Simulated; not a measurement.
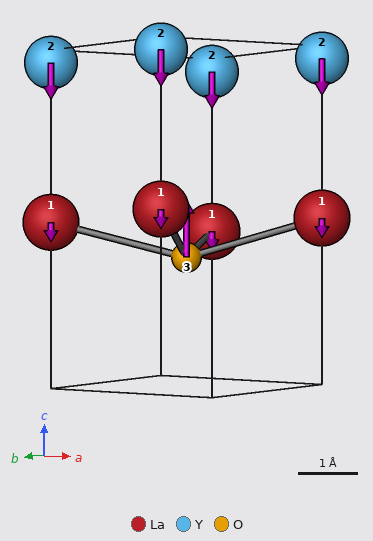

This is a relaxation of crystalline LaYO (a generated structure, set up in P4mm) (coarse preliminary run). The starting structure is drawn; purple arrows show the displacements (the part carried along by the change of the cell is left out), 3 times their true length.

A ball-and-stick model of the cell of the calculation, seen from a free direction.

These are results of DFT PBE, scalar-relativistic, plane waves, PAW, not measurements.

Input file:
```yaml
crystal:
  lattice:
    - [3.34629615, 0.0, 0.0]
    - [0.0, 3.34629615, 0.0]
    - [0.0, 0.0, 5.83339611]
  atoms:
    - { symbol: La, position: [0.0, 0.0, 0.49120473] }
    - { symbol: "Y", position: [0.0, 0.0, 0.96246051] }
    - { symbol: O, position: [0.5, 0.5, 0.38138302] }
basis:
  ecutwfc: 420
kpoints:
  mp_grid: { grid: [6, 6, 4] }
hamiltonian:
  xc: pbe
scf:
  occupations: { method: gaussian, width: 0.1 }
  lower_state_search: "off"
output:
  forces: true
  stress: true
  eigenvalues: true
relax:
  adjacent_minimum: "off"
  f_tol: 0.04
  max_steps: 70
  cell: { stress_tol: 0.4 }
```

Run as
```bash
dft run input.yaml --threads 1 --pin off --max-ram 2560MiB --backend cpu --events-out ev --progress --plain --runs-dir out
```

> Atoms of which element are displaced furthest, and by how much?

Oxygen: up to 0.34 Å, against 0.22 Å for yttrium.

> What did the optimiser do to the structure, and how much energy did it gain?

The energy falls by 453 meV per atom in 14 accepted moves (18 points after the start). Largest force component: 1.3 eV/Å at the start, 0.0064 eV/Å at the end. Pressure: 8.82 GPa at the start and 0.07 GPa at the end. The line search rejected the trial step at point 8 of the run. At 3 points the geometry stayed and the basis and grid were re-selected for the new cell (energy shift of 61.4 meV per atom at most each time). The atom that moves furthest relative to the cell is O3 (0.34 Å along +c). Largest moves by element: O 0.34 Å, Y 0.22 Å, La 0.12 Å. Cell: a = b 3.346 → 3.356 Å (+0.3 %), c 5.833 → 8.238 Å (+41.2 %). Volume +42.1 %. Some distances before and after: La1–Y2 3.084 → 4.455 Å, Y2–O3 3.402 → 4.654 Å, La1–Y2 (another image) 2.749 → 3.783 Å, La1–O3 2.451 → 2.416 Å. Among the angles between lasting bonds that change: O3–La1–O3 149.7° → 158.5°, La1–O3–La1 149.7° → 158.5°. The space group stays P4mm (No. 99).

Timing: the PBE cell relaxation behind this (3 atoms in its input) needed 50 s of wall time on one thread of Intel Xeon Platinum 8559C (Emerald Rapids), with a peak memory of 0.47 GiB. The host was shared with other jobs. The program was a development build.
